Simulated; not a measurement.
**C2H5NOSi (SMILES CO[SiH2]C#N): density, localisation and related maps**

Input file:

```
crystal:
  periodic: [false, false, false]
  atoms:
    - {symbol: C, position_ang: [-1.256788, 0.507013, -0.785520]}
    - {symbol: O, position_ang: [-0.000523, 0.982103, -0.339984]}
    - {symbol: Si, position_ang: [0.909830, 0.245969, 0.786459]}
    - {symbol: C, position_ang: [1.302382, -1.482235, 0.223400]}
    - {symbol: N, position_ang: [1.515231, -2.554880, -0.138908]}
    - {symbol: H, position_ang: [-1.966509, 0.423165, 0.044081]}
    - {symbol: H, position_ang: [-1.646583, 1.222104, -1.509853]}
    - {symbol: H, position_ang: [-1.158027, -0.469305, -1.269655]}
    - {symbol: H, position_ang: [2.175901, 0.989479, 0.910726]}
    - {symbol: H, position_ang: [0.208384, 0.085389, 2.082155]}
basis:
  gaussian: {orbitals: def2-TZVPP}
hamiltonian: {xc: pbe0, dispersion: d4}
output: {orbitals: {seedname: orbitals}}
```

Command:

```sh
dft run in.yaml --threads 4 --pin off --events-out ev --progress --plain --max-ram 10444MiB
```

Geometry: PBE0-D4/def2-TZVP.

Level of theory: RKS PBE0-D4/def2-TZVPP.

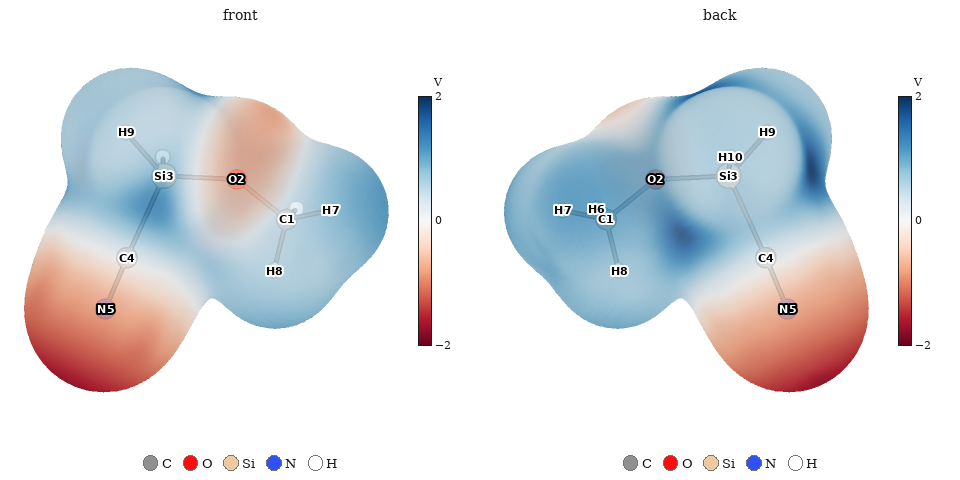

Figure 1. The molecular electrostatic potential painted on the density surface at 0.002 e/bohr³, seen from the front and from behind; red is negative and blue positive.

Where is the surface potential most negative and most positive?

The most negative region (about −1.7 V) lies over N5, the most positive (about +1.8 V) over Si3. N5 is a likely acceptor of a hydrogen bond.

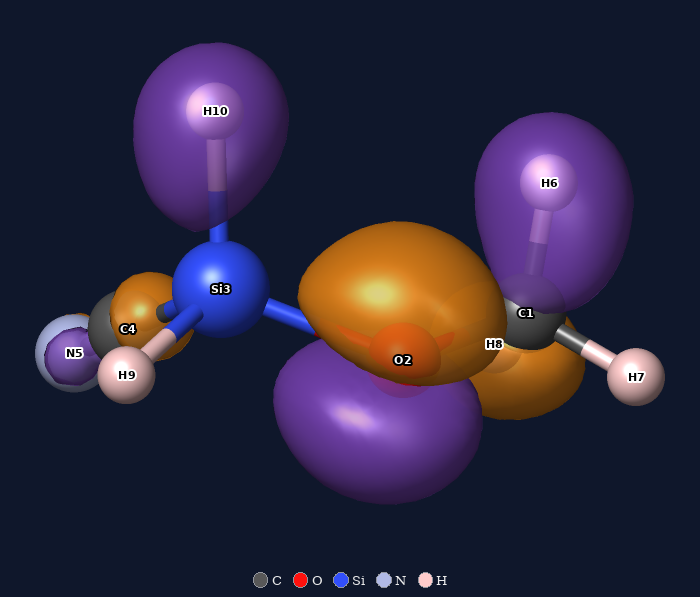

Figure 2. The HOMO at ±0.15 Å⁻³ᐟ² (orange and purple are the two phases), seen from one side.

Where does this orbital lie, and at what energy?

Its weight (Hirshfeld) is mainly on O2 (about 50 %), C1 (about 10 %), Si3 (about 10 %), H10 (about 10 %) and H6 (about 5 %). Its energy is −9.00 eV.

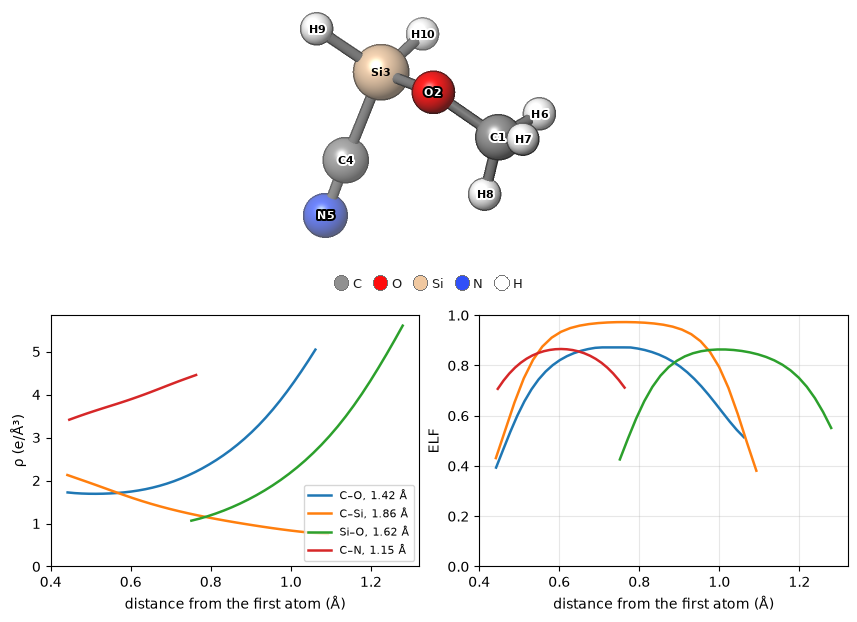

Figure 3. Total electron density and electron localisation function along straight lines between neighbouring atoms. The curves leave out the atomic cores. The structure is drawn too.

What kind of bonding do the profiles show?

C–O (1.42 Å): ρ is about 2 e/Å³ halfway, with its minimum of 1.7 e/Å³ about 0.5 Å from C; the ELF peaks at about 0.85 between the atoms, as expected for a shared but strongly polarised pair.
C–Si (1.86 Å): the density is about 0.93 e/Å³ at the midpoint; the ELF peaks at about 1 between the atoms; localised, covalent bonding.
Si–O (1.62 Å): ρ is about 1.2 e/Å³ halfway; the ELF peaks at about 0.85 between the atoms, as expected for a short, strongly polar bond.
C–N (1.15 Å): the density is about 3.8 e/Å³ at the midpoint; the ELF peaks at about 0.85 between the atoms: a short, multiple covalent bond.

Cost: the PBE0-D4/def2-TZVPP single point behind this (10 atoms in its input) took 3.9 s on 4 threads of Arm Neoverse N1. The host was shared, and the program was a development build.
